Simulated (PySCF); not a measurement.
**NMR shielding calculation, with input and output: C$_{13}$H$_{36}$Si$_{17}$**

C$_{13}$H$_{36}$Si$_{17}$, computed with GIAO KT3/pcSseg-1 NMR shielding, non-relativistic, gas phase (PySCF 2.14.0).

The geometry comes from this level: GFN2-xTB. Figures and captions count atoms from 1; the log counts them from 0 in places.

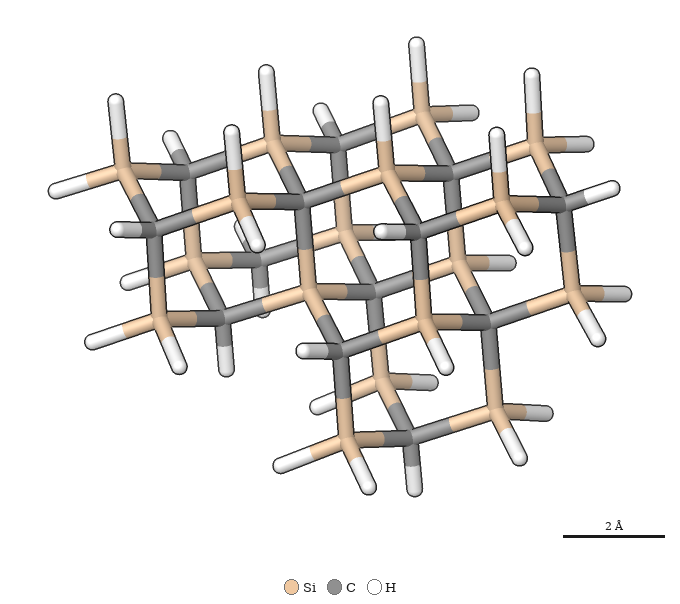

**Figure 1.** The structure (stick view, seen at a tilt). Bond lengths as drawn: C–H 1.09 Å, C–Si 1.89 to 1.92 Å and H–Si 1.48 to 1.50 Å.

Input:
```
{"job": {"kind": "nmr", "xc": "KT3", "basis": "pcSseg-1", "pop": false}, "charge": 0, "multiplicity": 1}
Si    -0.964665     0.434397     0.428471
Si     1.247823    -1.774693     0.429696
Si    -0.959471    -1.778490    -1.781446
Si     1.239223     0.423405    -1.772966
C      0.140619    -0.676330    -2.886092
C      0.172282    -2.861474    -0.700698
C     -2.049633    -0.648003    -0.711673
Si    -0.952155     0.420010    -3.978490
Si     1.242499    -1.768970    -3.972151
Si     1.247529    -3.986751    -1.772816
Si    -3.175703     0.418152    -1.791189
Si    -0.957318     0.418162     4.835329
Si    -0.951960    -1.776530     2.630364
Si     1.240058     0.420317     2.620424
C      0.139962    -0.686945     1.529033
C     -2.037378    -0.652422     3.706965
Si    -3.174483     0.428139     2.640687
Si     1.250902     2.635905     0.405207
Si    -0.950468     2.623284    -1.792009
C      0.142022     1.542619    -0.683377
C     -2.037158     1.493942    -2.857468
Si    -0.960558     2.643592     2.637715
C      0.160966     3.705369     1.532617
C      0.115935     1.502689     3.714587
C     -2.053040     1.514106     1.572278
Si     3.447662     0.419152     0.415625
Si     3.438578    -1.767379    -1.765578
C      2.318214    -2.850177    -2.845255
C      2.349445    -0.671951    -0.670496
C      2.321756     1.496404     1.485026
H      2.098989    -2.645522     1.293452
H     -1.828701    -2.661542    -2.614568
H      2.109366     1.285157    -2.633408
H     -0.453702    -3.488272    -0.067954
H     -2.678625    -1.276886    -0.084507
H     -1.801937    -0.401251    -4.866063
H     -0.131518     1.277836    -4.858388
H      0.425394    -2.624425    -4.859131
H      2.100210    -0.950227    -4.854428
H      0.416884    -4.870883    -2.617118
H      2.086559    -4.873372    -0.940573
H     -4.046240    -0.418302    -2.644737
H     -4.085309     1.254974    -0.977787
H     -0.119339    -0.424101     5.712010
H     -1.796113     1.250024     5.722012
H     -0.122752    -2.653362     3.485303
H     -1.828380    -2.687643     1.856384
H      2.123059    -0.402768     3.495462
H     -2.661546    -1.286833     4.334616
H     -4.075870    -0.407618     1.818969
H     -4.049622     1.254253     3.499335
H      2.115556     3.520965    -0.421924
H     -0.123619     3.498534    -2.650214
H     -1.824910     3.537233    -1.018349
H     -2.659715     2.124321    -3.490369
H     -1.789529     3.542338     3.487455
H     -0.445947     4.367720     0.922601
H      0.784885     4.343149     2.153149
H      0.750727     2.122386     4.346547
H     -2.686356     2.139158     0.945463
H      4.332349    -0.401665     1.270149
H      4.336912     1.267069    -0.406663
H      4.321959    -0.947832    -2.621510
H      4.325866    -2.619808    -0.946127
H      2.951718    -3.472722    -3.475267
H      2.953281     2.121039     2.114985
```

The first line tells a small driver script what to run in PySCF; the rest is the geometry in Å.

Run as:
```bash
OMP_NUM_THREADS=4 python <driver script> task.json out
```

What the program printed:
```
start: PBE on a coarse grid of 58606 points
cycle   1  E = -5434.5310506731  dE =  3.806e+00  |g| = 1.647e+00  |ddm| = 8.932e+00
cycle   2  E = -5432.7994270972  dE =  1.732e+00  |g| = 2.954e+00  |ddm| = 5.467e+00
cycle   3  E = -5435.0272680404  dE = -2.228e+00  |g| = 7.724e-01  |ddm| = 5.109e+00
cycle   4  E = -5435.1952124381  dE = -1.679e-01  |g| = 1.675e-01  |ddm| = 1.775e+00
cycle   5  E = -5435.2006611341  dE = -5.449e-03  |g| = 9.727e-02  |ddm| = 3.961e-01
cycle   6  E = -5435.2032267850  dE = -2.566e-03  |g| = 1.918e-02  |ddm| = 1.617e-01
cycle   7  E = -5435.2033171175  dE = -9.033e-05  |g| = 6.851e-03  |ddm| = 3.964e-02
final grid: 464924 points
cycle   8  E = -5486.4739702971  dE = -1.236e-01  |g| = 5.009e-01  |ddm| = 1.581e+00
cycle   9  E = -5486.4824490414  dE = -8.479e-03  |g| = 2.486e-01  |ddm| = 6.078e-01
cycle  10  E = -5486.4863552964  dE = -3.906e-03  |g| = 5.972e-02  |ddm| = 2.645e-01
cycle  11  E = -5486.4872480600  dE = -8.928e-04  |g| = 1.757e-02  |ddm| = 9.832e-02
cycle  12  E = -5486.4873438665  dE = -9.581e-05  |g| = 3.105e-03  |ddm| = 3.754e-02
cycle  13  E = -5486.4873419694  dE =  1.897e-06  |g| = 1.259e-03  |ddm| = 7.826e-03
cycle  14  E = -5486.4873427360  dE = -7.666e-07  |g| = 4.536e-04  |ddm| = 2.629e-03
cycle  15  E = -5486.4873475988  dE = -4.863e-06  |g| = 1.479e-04  |ddm| = 1.041e-03
cycle  16  E = -5486.4873448294  dE =  2.769e-06  |g| = 3.987e-05  |ddm| = 3.127e-04
converged SCF energy = -5486.4873448294

GIAO shielding tensors (ppm)
atom      isotropic    diamagn.    paramagn.     s11        s22        s33       span
  0 Si     369.211     885.270    -516.059    356.195    372.963    378.475     22.280
  1 Si     382.503     887.043    -504.540    357.823    391.901    397.784     39.962
  2 Si     376.202     887.085    -510.883    348.516    382.794    397.297     48.780
  3 Si     379.466     887.029    -507.563    350.958    391.580    395.860     44.902
  4 C      183.170     270.359     -87.188    173.843    183.817    191.851     18.008
  5 C      183.871     265.995     -82.123    174.298    180.060    197.256     22.959
  6 C      179.254     266.123     -86.870    172.819    178.633    186.308     13.489
  7 Si     400.660     885.289    -484.629    371.220    382.707    448.054     76.834
  8 Si     400.863     884.451    -483.587    371.038    383.061    448.490     77.452
  9 Si     398.595     884.206    -485.611    374.321    377.181    444.283     69.962
 10 Si     402.695     886.393    -483.698    373.822    382.694    451.569     77.747
 11 Si     398.799     883.083    -484.284    373.755    378.855    443.788     70.033
 12 Si     404.837     887.512    -482.675    372.188    388.658    453.664     81.475
 13 Si     379.145     886.247    -507.102    352.255    388.042    397.140     44.885
 14 C      172.827     268.014     -95.187    166.972    171.158    180.351     13.379
 15 C      193.156     264.995     -71.840    179.149    183.531    216.786     37.637
 16 Si     402.212     885.624    -483.412    372.844    382.248    451.544     78.700
 17 Si     384.427     886.105    -501.678    362.084    386.642    404.554     42.470
 18 Si     404.361     887.538    -483.177    371.466    388.307    453.310     81.844
 19 C      173.315     268.190     -94.875    168.972    171.455    179.517     10.545
 20 C      193.139     265.600     -72.462    178.460    183.497    217.459     38.999
 21 Si     378.635     885.641    -507.007    352.232    382.670    401.002     48.770
 22 C      180.729     260.870     -80.141    175.288    179.547    187.351     12.063
 23 C      182.157     265.399     -83.242    170.705    177.735    198.033     27.327
 24 C      180.721     266.280     -85.559    174.229    181.000    186.934     12.705
 25 Si     404.625     886.318    -481.693    374.535    384.890    454.452     79.917
 26 Si     400.372     885.045    -484.674    369.206    382.267    449.642     80.437
 27 C      193.705     264.302     -70.596    179.378    182.993    218.745     39.367
 28 C      184.286     269.715     -85.428    177.493    182.157    193.208     15.716
 29 C      183.520     265.965     -82.444    173.674    178.434    198.453     24.780
 30 H       26.410      36.209      -9.800     23.025     25.429     30.774      7.749
 31 H       26.054      34.797      -8.743     22.571     24.382     31.209      8.637
 32 H       26.156      36.911     -10.755     24.106     24.460     29.903      5.797
 33 H       31.668      36.695      -5.027     25.241     30.817     38.946     13.705
 34 H       31.087      38.778      -7.691     26.863     28.880     37.517     10.654
 35 H       27.048      30.278      -3.230     22.871     25.131     33.143     10.272
 36 H       27.030      30.410      -3.380     23.234     25.077     32.778      9.544
 37 H       27.061      29.484      -2.423     22.955     25.199     33.030     10.076
 38 H       27.022      29.601      -2.579     23.264     25.107     32.696      9.432
 39 H       26.842      29.296      -2.454     23.292     24.054     33.180      9.889
 40 H       26.878      29.464      -2.586     23.237     24.318     33.078      9.841
 41 H       26.900      31.175      -4.275     23.291     24.005     33.405     10.114
 42 H       26.808      32.314      -5.507     22.585     26.192     31.647      9.061
 43 H       26.863      28.273      -1.410     23.583     23.851     33.154      9.571
 44 H       26.881      27.874      -0.993     23.104     23.891     33.648     10.544
 45 H       27.118      33.511      -6.393     22.831     25.854     32.667      9.836
 46 H       26.721      34.581      -7.860     22.652     27.324     30.187      7.535
 47 H       26.214      34.460      -8.246     22.705     24.918     31.018      8.314
 48 H       32.608      28.599       4.009     26.966     27.446     43.411     16.445
 49 H       26.837      31.735      -4.899     22.703     26.452     31.355      8.653
 50 H       26.948      30.427      -3.479     22.937     24.193     33.715     10.778
 51 H       26.485      33.462      -6.977     23.294     24.336     31.825      8.531
 52 H       27.056      32.795      -5.739     23.289     25.199     32.679      9.389
 53 H       26.676      34.152      -7.476     22.576     26.661     30.790      8.214
 54 H       32.701      29.039       3.661     27.034     27.508     43.559     16.525
 55 H       26.206      31.038      -4.832     22.177     23.822     32.618     10.441
 56 H       31.182      33.890      -2.709     26.133     29.922     37.490     11.358
 57 H       31.800      31.382       0.418     27.703     28.046     39.653     11.950
 58 H       32.197      32.002       0.194     26.680     29.168     40.743     14.064
 59 H       31.149      38.256      -7.107     26.427     29.162     37.858     11.430
 60 H       27.073      31.815      -4.742     22.997     25.316     32.907      9.910
 61 H       27.073      31.793      -4.721     23.030     25.267     32.921      9.891
 62 H       27.048      30.387      -3.338     23.222     25.252     32.670      9.448
 63 H       27.084      30.282      -3.198     23.012     25.354     32.887      9.874
 64 H       32.750      25.948       6.802     27.213     27.246     43.792     16.579
 65 H       32.356      33.388      -1.033     26.842     29.378     40.847     14.005
```

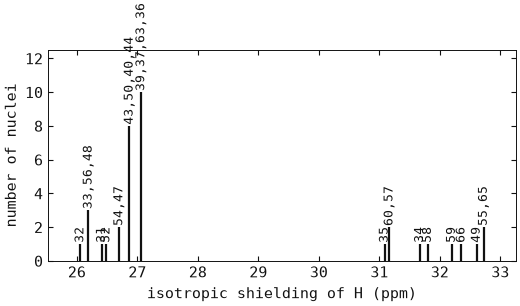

**Figure 2.** Isotropic shieldings of the hydrogen nuclei in this fixed geometry, labelled by atom number; shielding grows to the right, so chemical shift grows to the left. The least shielded is H32 (26.1 ppm), the most shielded H65 (32.8 ppm).

Key numbers:

```csv
quantity,value
outcome,converged
total energy,−5486.487345 hartree
HOMO,−6.42 eV
LUMO,−1.76 eV
dipole moment,1.24 D
"isotropic shielding, Si",369.2 to 404.8 ppm
"isotropic shielding, C",172.8 to 193.7 ppm
"isotropic shielding, H",26.1 to 32.8 ppm
hardware,"4 CPU threads, shared host"
wall time,1.9 min (CPU time 6.6 min)
peak memory,2.7 GiB
```

Hardware used: 4 threads of Arm Neoverse N1. The machine was shared with other jobs.
